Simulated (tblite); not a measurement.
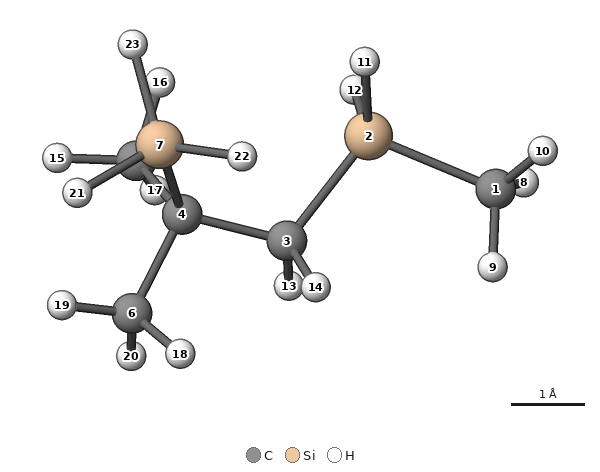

The input geometry (ball-and-stick view, seen at a tilt; atoms are numbered from 1 in the order of the input). Bond lengths as drawn: C–C 1.49 to 1.55 Å, C–H 1.10 to 1.13 Å, C–Si 1.85 to 1.90 Å and H–Si 1.45 to 1.50 Å.

# Geometry relaxation, with input and output: C5H16Si2 (part 1 of 4)

- system: C5H16Si2, SMILES C[SiH2]CC(C)(C)[SiH3]
- method: GFN2-xTB geometry optimisation, gas phase (tblite 0.8.0)

It belongs to a series of runs on one base structure; here: Si replaced by C.

Output
```
step      E/eV     max force
  0    -606.57605    1.658
  1    -606.74669    0.884
  2    -606.82779    0.612
  3    -606.86775    0.490
  4    -606.91796    0.429
  5    -606.94522    0.315
  6    -606.96456    0.258
  7    -606.98161    0.312
  8    -606.99982    0.387
  9    -607.01601    0.329
 10    -607.02680    0.201
 11    -607.03211    0.152
 12    -607.03539    0.141
 13    -607.03897    0.164
 14    -607.04295    0.132
 15    -607.04724    0.146
 16    -607.05145    0.150
 17    -607.05500    0.123
 18    -607.05749    0.107
 19    -607.05920    0.076
 20    -607.06069    0.073
 21    -607.06230    0.109
 22    -607.06393    0.099
 23    -607.06532    0.074
 24    -607.06649    0.078
 25    -607.06770    0.085
 26    -607.06915    0.097
 27    -607.07068    0.105
 28    -607.07199    0.107
 29    -607.07309    0.095
 30    -607.07431    0.084
 31    -607.07589    0.094
 32    -607.07771    0.098
 33    -607.07926    0.079
 34    -607.08028    0.058
 35    -607.08094    0.058
 36    -607.08156    0.059
 37    -607.08227    0.062
 38    -607.08303    0.065
 39    -607.08379    0.052
 40    -607.08454    0.072
 41    -607.08532    0.079
 42    -607.08611    0.066
 43    -607.08688    0.068
 44    -607.08763    0.062
 45    -607.08840    0.062
 46    -607.08917    0.068
 47    -607.08983    0.046
 48    -607.09030    0.048
 49    -607.09069    0.057
 50    -607.09106    0.054
 51    -607.09140    0.048
 52    -607.09172    0.037
 53    -607.09207    0.062
 54    -607.09257    0.076
 55    -607.09326    0.082
 56    -607.09406    0.079
 57    -607.09478    0.065
 58    -607.09533    0.048
 59    -607.09571    0.047
 60    -607.09615    0.040
 61    -607.09653    0.040
 62    -607.09693    0.045
 63    -607.09746    0.047
 64    -607.09822    0.057
 65    -607.09913    0.058
 66    -607.09998    0.056
 67    -607.10064    0.055
 68    -607.10118    0.081
 69    -607.10184    0.061
 70    -607.10272    0.051
 71    -607.10369    0.051
 72    -607.10431    0.050
 73    -607.10524    0.056
 74    -607.10599    0.071
 75    -607.10660    0.056
 76    -607.10688    0.047
 77    -607.10728    0.037
 78    -607.10760    0.030
 79    -607.10813    0.058
 80    -607.10867    0.065
 81    -607.10917    0.051
 82    -607.10945    0.036
 83    -607.10967    0.034
 84    -607.10989    0.046
 85    -607.11021    0.065
 86    -607.11057    0.064
 87    -607.11089    0.038
 88    -607.11114    0.036
 89    -607.11135    0.035
 90    -607.11161    0.048
 91    -607.11200    0.056
 92    -607.11253    0.050
 93    -607.11317    0.050
 94    -607.11382    0.060
 95    -607.11427    0.062
 96    -607.11464    0.071
 97    -607.11513    0.054
 98    -607.11608    0.040
 99    -607.11667    0.048
100    -607.11730    0.088
101    -607.11793    0.091
102    -607.11912    0.082
103    -607.12006    0.075
104    -607.12050    0.125
105    -607.12132    0.067
106    -607.12190    0.047
107    -607.12297    0.081
108    -607.12356    0.063
109    -607.12477    0.071
110    -607.12577    0.068
111    -607.12652    0.085
112    -607.12769    0.071
113    -607.12902    0.073
114    -607.13112    0.107
115    -607.13191    0.069
116    -607.13318    0.106
117    -607.13411    0.063
118    -607.13496    0.053
119    -607.13548    0.044
120    -607.13584    0.039
121    -607.13634    0.051
122    -607.13695    0.070
123    -607.13761    0.080
124    -607.13812    0.055
125    -607.13852    0.038
126    -607.13881    0.035
127    -607.13910    0.039
128    -607.13944    0.035
129    -607.13969    0.030
130    -607.13988    0.034
131    -607.14008    0.030
132    -607.14028    0.025
133    -607.14045    0.031
134    -607.14061    0.033
135    -607.14078    0.030
136    -607.14096    0.029
137    -607.14116    0.031
138    -607.14135    0.030
139    -607.14151    0.025
140    -607.14162    0.022
141    -607.14172    0.024
142    -607.14183    0.027
143    -607.14198    0.025
144    -607.14214    0.030
145    -607.14228    0.026
146    -607.14236    0.018
147    -607.14242    0.016
148    -607.14246    0.014
149    -607.14250    0.014
150    -607.14253    0.010
151    -607.14256    0.013
152    -607.14259    0.011
153    -607.14262    0.011
154    -607.14268    0.013
155    -607.14274    0.016
156    -607.14279    0.015
157    -607.14283    0.013
158    -607.14288    0.019
159    -607.14294    0.019
160    -607.14299    0.015
161    -607.14303    0.009
```

Trajectory as extended XYZ (Å, eV, eV/Å), 35 of the 162 frames kept, from step=0 to step=161
```
23
Properties=species:S:1:pos:R:3:forces:R:3 step=0 energy=-606.57605
C     3.3463    0.3863    0.1719    0.1600  -0.1860   0.2570
Si    1.5916    0.8699   -0.3799    1.0550   0.4080  -0.2670
C     0.5104   -0.5448    0.1326    0.2970  -0.4710  -0.3680
C    -0.9630   -0.3149   -0.0746   -0.4420  -0.9870   0.9080
C    -1.3527   -0.0576   -1.4942   -0.3410   1.2410  -1.0220
C    -1.6153   -1.6143    0.4487    0.5780  -0.1240   0.6350
Si   -1.6795    1.0477    0.9847   -0.5410   0.4390   1.5050
H     3.9568    0.1938   -0.7318   -0.0960   0.2120   0.8730
H     3.2973   -0.5465    0.7747    0.3130   0.6920  -0.3970
H     3.7781    1.1949    0.8000   -0.0220  -0.7690  -0.6200
H     1.2492    2.1472    0.2076   -0.2430   0.3400   0.1790
H     1.6705    1.0344   -1.8258   -0.1600   0.0520  -0.2920
H     0.7804   -1.4115   -0.4903    0.1160  -0.0150   0.1100
H     0.7434   -0.8431    1.1654   -0.2100   0.1880  -0.1830
H    -2.4617   -0.0943   -1.5420    0.6890  -0.3140  -0.3830
H    -1.0872    0.9937   -1.8093   -0.0820  -0.9450   0.2870
H    -0.8549   -0.7185   -2.2135   -0.4330  -0.0740   0.1910
H    -1.1011   -1.8325    1.4138   -0.5970  -0.0540  -0.4720
H    -2.6766   -1.4696    0.6811    0.2710  -0.5470  -0.5120
H    -1.3791   -2.4624   -0.2123   -0.5420   0.2980   0.1360
H    -2.9131    0.5068    1.6382    0.2510   0.2990  -0.2120
H    -0.7822    1.3321    2.1213   -0.0730   0.0790  -0.2090
H    -2.0622    2.2302    0.2436    0.0530   0.2370  -0.1450
23
Properties=species:S:1:pos:R:3:forces:R:3 step=5 energy=-606.94522
C     3.3521    0.3820    0.1769    0.2010   0.0390   0.0060
Si    1.6397    0.9091   -0.4082   -0.2350  -0.0390  -0.0740
C     0.5252   -0.5367    0.0950   -0.0650   0.0280   0.0300
C    -0.9846   -0.3223   -0.0326    0.0120  -0.1120  -0.0300
C    -1.3622   -0.0436   -1.4854   -0.1310   0.0400  -0.1470
C    -1.6050   -1.6296    0.4679   -0.0920  -0.0530   0.0000
Si   -1.7081    1.0820    1.0674    0.1670  -0.1480  -0.1160
H     3.9949    0.2062   -0.6697    0.2390  -0.0840  -0.1880
H     3.3354   -0.5232    0.7683   -0.0290  -0.1000   0.0790
H     3.8170    1.1524    0.7689    0.1560   0.1860   0.1810
H     1.2236    2.1745    0.2217    0.0110  -0.0640  -0.0680
H     1.6517    1.0485   -1.8707   -0.0090   0.0980  -0.0180
H     0.8027   -1.4298   -0.4909   -0.0730   0.2420   0.0390
H     0.7281   -0.8136    1.1364    0.1050   0.1460  -0.0510
H    -2.4378   -0.1296   -1.6101   -0.1460   0.0420   0.0030
H    -1.0700    0.9639   -1.7891    0.0190  -0.1120   0.1000
H    -0.9058   -0.7341   -2.1922    0.1330  -0.1630   0.1260
H    -1.1496   -1.8705    1.4285   -0.1530  -0.1450  -0.0240
H    -2.6737   -1.5482    0.6163   -0.2390  -0.0100  -0.0400
H    -1.4366   -2.4565   -0.2156    0.1650  -0.0700  -0.1090
H    -2.9357    0.5370    1.6435   -0.1370   0.1250   0.1090
H    -0.7614    1.3632    2.1392    0.0110   0.1320   0.0890
H    -2.0444    2.2459    0.2446    0.0880   0.0240   0.1010
23
Properties=species:S:1:pos:R:3:forces:R:3 step=9 energy=-607.01601
C     3.3910    0.3919    0.1740   -0.0610   0.0390  -0.0580
Si    1.6413    0.9158   -0.4300    0.3220  -0.0300   0.0620
C     0.5107   -0.5157    0.0856   -0.0340   0.0410   0.0450
C    -1.0062   -0.3398   -0.0273   -0.1310   0.0230   0.0690
C    -1.3849   -0.0602   -1.4868    0.0430  -0.1430   0.1220
C    -1.6320   -1.6552    0.4616   -0.0530  -0.0620  -0.1140
Si   -1.6953    1.0691    1.0845   -0.1290   0.0530   0.1100
H     4.0561    0.1964   -0.6685   -0.0970   0.0390   0.1430
H     3.3484   -0.5207    0.7743    0.0100   0.2010  -0.1240
H     3.8623    1.1631    0.7852   -0.1070  -0.1120  -0.1270
H     1.2145    2.1719    0.2112    0.0470  -0.0470  -0.0640
H     1.6413    1.0781   -1.8945    0.0330   0.0390   0.0720
H     0.8004   -1.3980   -0.4927   -0.0190  -0.0570  -0.0850
H     0.7462   -0.7686    1.1216    0.0100   0.0280   0.1040
H    -2.4615   -0.1335   -1.6399    0.0430   0.0470   0.0690
H    -1.0564    0.9393   -1.7661   -0.0410  -0.0600  -0.0660
H    -0.9029   -0.7748   -2.1552   -0.0110  -0.0190   0.0230
H    -1.2073   -1.9215    1.4319   -0.1170  -0.0170  -0.0940
H    -2.7145   -1.5862    0.5748    0.0720   0.0230  -0.0710
H    -1.4258   -2.4671   -0.2368    0.0640  -0.0160   0.0060
H    -2.9650    0.5849    1.6674    0.1710   0.1270  -0.0100
H    -0.7536    1.4049    2.1633   -0.1170  -0.0430  -0.0990
H    -2.0116    2.2530    0.2725    0.1040  -0.0540   0.0860
23
Properties=species:S:1:pos:R:3:forces:R:3 step=14 energy=-607.04295
C     3.3958    0.4021    0.1629    0.0590  -0.0300   0.0280
Si    1.6608    0.9122   -0.4321   -0.1080  -0.0120  -0.0140
C     0.5069   -0.5054    0.0922   -0.0130  -0.0530   0.0340
C    -1.0158   -0.3408   -0.0113    0.0100  -0.0940  -0.0510
C    -1.3871   -0.0785   -1.4696   -0.0140   0.0730  -0.1090
C    -1.6432   -1.6687    0.4428    0.0210  -0.0140   0.0360
Si   -1.7019    1.0702    1.0959    0.0240  -0.0360   0.0070
H     4.0715    0.1998   -0.6604   -0.0030   0.0170  -0.0890
H     3.3524   -0.5000    0.7648   -0.0110  -0.0520   0.0330
H     3.8636    1.1655    0.7740   -0.0270   0.0970   0.0000
H     1.2271    2.1637    0.1950    0.0220   0.0860   0.0360
H     1.6506    1.0966   -1.8877    0.0420   0.0000  -0.0520
H     0.7882   -1.3878   -0.4982   -0.0170   0.0090   0.0720
H     0.7496   -0.7484    1.1309    0.0020  -0.0430   0.0200
H    -2.4622   -0.1318   -1.6325   -0.0200  -0.0420   0.0920
H    -1.0573    0.9130   -1.7714    0.0420   0.0200  -0.0270
H    -0.9086   -0.7996   -2.1331   -0.0240  -0.0610   0.0460
H    -1.2526   -1.9477    1.4208   -0.0220  -0.0150   0.0110
H    -2.7261   -1.5992    0.5335    0.0090   0.0080  -0.1180
H    -1.4099   -2.4779   -0.2518    0.0160   0.0700  -0.0110
H    -2.9629    0.6229    1.6883   -0.0580   0.0000   0.0520
H    -0.7668    1.4107    2.1635    0.0450  -0.0280   0.0710
H    -1.9770    2.2562    0.2935    0.0230   0.1010  -0.0670
23
Properties=species:S:1:pos:R:3:forces:R:3 step=19 energy=-607.05920
C     3.3988    0.4069    0.1552   -0.0420   0.0250  -0.0090
Si    1.6546    0.9102   -0.4330   -0.0090   0.0270   0.0040
C     0.5034   -0.5079    0.1087    0.0190   0.0250  -0.0120
C    -1.0177   -0.3448   -0.0039    0.0190   0.0600   0.0230
C    -1.3873   -0.0856   -1.4653   -0.0170  -0.0360   0.0440
C    -1.6474   -1.6774    0.4281   -0.0270   0.0350  -0.0290
Si   -1.7044    1.0738    1.1037    0.0390   0.0220   0.0050
H     4.0733    0.2117   -0.6735   -0.0430   0.0020   0.0030
H     3.3580   -0.4926    0.7639    0.0560   0.0250   0.0000
H     3.8494    1.1909    0.7557    0.0060  -0.0130   0.0010
H     1.2494    2.1791    0.1903   -0.0030  -0.0140   0.0030
H     1.6739    1.1079   -1.8910   -0.0250  -0.0430   0.0150
H     0.7773   -1.3908   -0.4814    0.0490  -0.0270   0.0520
H     0.7472   -0.7505    1.1483   -0.0100  -0.0120  -0.0200
H    -2.4659   -0.1411   -1.5976   -0.0230   0.0380  -0.0330
H    -1.0466    0.8957   -1.7910   -0.0020  -0.0490   0.0150
H    -0.9272   -0.8365   -2.1085   -0.0200   0.0060  -0.0240
H    -1.2976   -1.9710    1.4171   -0.0310   0.0320  -0.0100
H    -2.7320   -1.6078    0.4586   -0.0560  -0.0040  -0.0030
H    -1.3891   -2.4734   -0.2710    0.0630  -0.0010  -0.0070
H    -2.9713    0.6555    1.7189    0.0240   0.0110  -0.0590
H    -0.7678    1.3972    2.1811    0.0170  -0.0420   0.0150
H    -1.9357    2.2776    0.2966    0.0150  -0.0670   0.0270
23
Properties=species:S:1:pos:R:3:forces:R:3 step=24 energy=-607.06649
C     3.3929    0.4153    0.1524    0.0280   0.0040   0.0080
Si    1.6474    0.9140   -0.4310    0.0310  -0.0350   0.0290
C     0.5046   -0.5077    0.1149   -0.0250  -0.0330   0.0170
C    -1.0166   -0.3419    0.0002   -0.0280  -0.0410  -0.0240
C    -1.3936   -0.0937   -1.4596    0.0110   0.0250  -0.0280
C    -1.6564   -1.6733    0.4166    0.0160  -0.0260   0.0190
Si   -1.6906    1.0753    1.1122    0.0060  -0.0280   0.0000
H     4.0577    0.2198   -0.6833   -0.0060   0.0250  -0.0100
H     3.3773   -0.4821    0.7648   -0.0220   0.0110   0.0010
H     3.8450    1.2023    0.7472    0.0210   0.0130  -0.0170
H     1.2558    2.1865    0.1919   -0.0300  -0.0110  -0.0080
H     1.6735    1.0964   -1.8906   -0.0450  -0.0230   0.0110
H     0.7893   -1.3991   -0.4564    0.0030   0.0030  -0.0520
H     0.7438   -0.7532    1.1536   -0.0030   0.0570   0.0530
H    -2.4741   -0.1328   -1.5898    0.0160   0.0230  -0.0040
H    -1.0401    0.8766   -1.7964    0.0130   0.0550  -0.0180
H    -0.9454   -0.8529   -2.1018   -0.0300  -0.0140   0.0030
H    -1.3310   -1.9677    1.4125   -0.0280   0.0180   0.0400
H    -2.7446   -1.6121    0.4191    0.0590  -0.0020  -0.0310
H    -1.3611   -2.4626   -0.2773   -0.0310  -0.0050   0.0260
H    -2.9684    0.6724    1.7107    0.0000  -0.0090  -0.0310
H    -0.7577    1.3745    2.1988    0.0190  -0.0260   0.0120
H    -1.9123    2.2731    0.3014    0.0250   0.0200   0.0020
23
Properties=species:S:1:pos:R:3:forces:R:3 step=28 energy=-607.07199
C     3.3950    0.4251    0.1516    0.0060   0.0090  -0.0100
Si    1.6433    0.9074   -0.4224    0.0180   0.0310  -0.0090
C     0.5033   -0.5143    0.1240    0.0200   0.0370  -0.0080
C    -1.0166   -0.3474   -0.0010    0.0110   0.0500   0.0060
C    -1.3956   -0.0933   -1.4599    0.0070   0.0000  -0.0070
C    -1.6593   -1.6753    0.4113   -0.0130  -0.0040  -0.0020
Si   -1.6745    1.0690    1.1178   -0.0320   0.0450  -0.0040
H     4.0455    0.2335   -0.6956    0.0280  -0.0040   0.0070
H     3.3888   -0.4701    0.7669    0.0020   0.0050  -0.0040
H     3.8513    1.2171    0.7363    0.0110   0.0120  -0.0120
H     1.2517    2.1852    0.1891   -0.0330  -0.0100   0.0030
H     1.6569    1.0781   -1.8829   -0.0310  -0.0140  -0.0060
H     0.7993   -1.4025   -0.4479   -0.0220  -0.0140   0.0400
H     0.7374   -0.7369    1.1703   -0.0190  -0.0390  -0.0240
H    -2.4765   -0.1154   -1.5877   -0.0150   0.0300   0.0280
H    -1.0315    0.8711   -1.8048    0.0380   0.0020   0.0010
H    -0.9709   -0.8692   -2.0966    0.0250   0.0110  -0.0410
H    -1.3701   -1.9589    1.4209    0.0200  -0.0090   0.0170
H    -2.7444   -1.6180    0.3764   -0.0500   0.0130  -0.0120
H    -1.3443   -2.4611   -0.2746    0.0100  -0.0980   0.0430
H    -2.9674    0.6841    1.6934   -0.0050  -0.0220  -0.0030
H    -0.7440    1.3457    2.2164   -0.0260  -0.0330  -0.0340
H    -1.8822    2.2731    0.3091    0.0520   0.0030   0.0300
```

Cost: the GFN2-xTB geometry optimisation behind this (23 atoms in its input) needed 2.5 s of wall time on one thread of Arm Neoverse N1, with a peak memory of 0.18 GiB. The host was shared with other jobs, which can slow a run.
